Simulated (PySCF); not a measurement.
## Electronic structure of C$_{4}$H$_{11}$NO$_{2}$Si (SMILES C/N=C/[SiH](OC)OC) in real space

Input

```
{"job": {"kind": "nmr", "xc": "PBE0", "basis": "pcSseg-1"}, "charge": 0, "multiplicity": 1}
C      3.178555    -1.038319     0.214943
N      1.846817    -0.678496    -0.165274
C      1.239008     0.245252     0.437849
Si    -0.521479     0.690568    -0.072476
O     -1.476192    -0.620079    -0.166668
C     -1.248176    -1.783829    -0.914221
O     -1.032500     1.591552     1.167063
C     -2.294857     2.161197     1.359637
H      3.189645    -2.099879     0.465927
H      3.564816    -0.455208     1.062886
H      3.827718    -0.896845    -0.650603
H      1.724779     0.787467     1.265502
H     -0.546719     1.423663    -1.343537
H     -1.817082    -2.592959    -0.454646
H     -1.588108    -1.640489    -1.942255
H     -0.186161    -2.032800    -0.921350
H     -3.075614     1.401783     1.299609
H     -2.487589     2.924871     0.602718
H     -2.306665     2.621800     2.348002
```

Run with:

```sh
OMP_NUM_THREADS=1 python probes_run.py task.json out
```

Geometry: GFN2-xTB.

These are results of PBE0/pcSseg-1, SCF density, gas phase, non-relativistic in PySCF 2.14.0, not measurements.

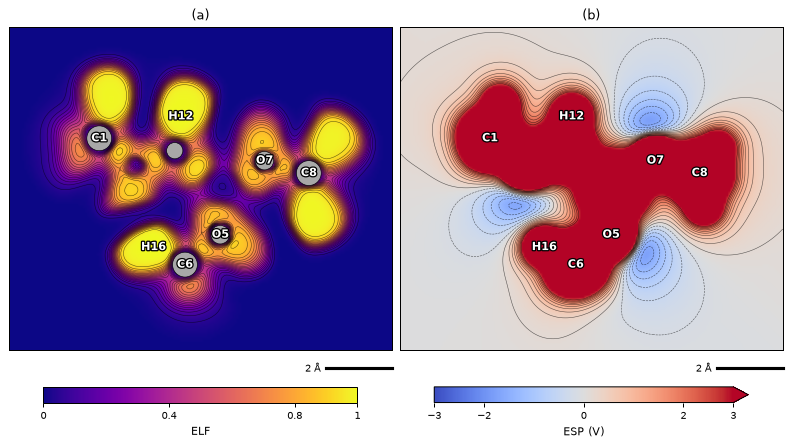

Figure 1. (a) electron localisation function; (b) molecular electrostatic potential on the plane of atoms O5, C6 and H16. Grey discs cover the atomic cores in the ELF map.

Question: Interpret the plot.

Answer: Atoms in the plane: C, O and H.
C–O (1.40 Å): the ELF peaks at about 0.90 between the atoms; a shared but strongly polarised pair.
C–H (1.09 Å): the ELF climbs to about 1 towards the hydrogen, as it does in any bond to H (an ordinary covalent bond to hydrogen).
The ELF also peaks beside O5, N2 and O7, away from the bonds: lone-pair regions.
In this plane, outside the dense part of the molecule, the potential is most negative (−1.8 V) near O7.

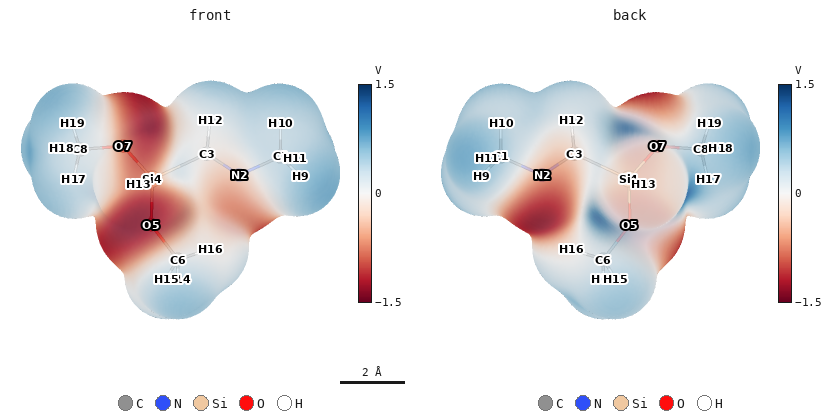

Figure 2. The molecular electrostatic potential painted on the density surface at 0.002 e/bohr³, seen from the front and from behind; red is negative and blue positive.

Question: Where is the surface potential most negative and most positive?

Answer: The most negative region (about −1.4 V, or −32 kcal/mol for a unit charge) lies over N2 and O5, the most positive (about +1.0 V, or +23 kcal/mol for a unit charge) over Si4.

Question: What dipole moment does the calculation give?

Answer: Its dipole moment is 0.35 D.

The PBE0/pcSseg-1 NMR shielding run behind this (19 atoms in its input) took 47 s of wall time on one thread of Arm Neoverse V1, with a peak memory of 0.87 GiB. The host was shared with other jobs.
